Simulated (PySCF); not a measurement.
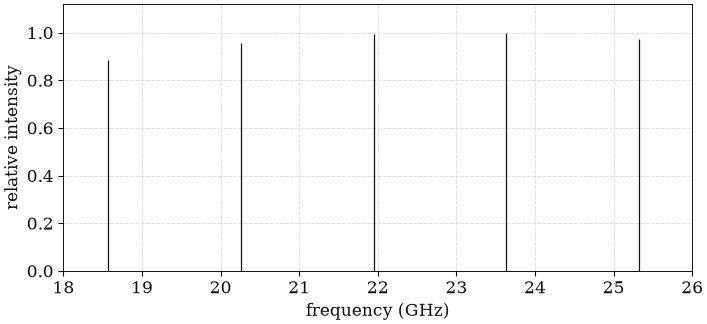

Simulated rotational absorption lines between 18 and 26 GHz at 5 K: rigid rotor with the equilibrium constants and dipole of one optimised conformer (PBE0-D3(BJ)/def2-SVP, PySCF), commonest isotopes; no centrifugal distortion, hyperfine structure, internal rotation or nuclear-spin weights; lines within 1 MHz of each other are summed.

### Which molecule gives this spectrum?
A. C₂H₆GeSi, SMILES [SiH3]C#[C][GeH3], singlet
B. C₆H₁₂S, SMILES SC1CCCCC1
C. C₃H₁₃P₃Si₃, SMILES C=CC[SiH]1P[SiH2]P[SiH2]P1
D. C₇H₅NO (benzoxazole), SMILES c1ccc2ocnc2c1

Option A. Rotational constants A, B, C = 40.86, 0.8442, 0.8442 GHz, |μa|, |μb|, |μc| = 0.50, 0.00, 0.00 D.

Known limits of this run: coarse grid, loose stop and no frequency check, small forces are noise and the end may be a saddle.

Timing: 4 timed runs behind this (PBE0-D3(BJ)/def2-SVP geometry optimisation; inputs of 10 to 22 atoms) took 35 s to 10 min of wall time each, on one thread (processor not recorded).
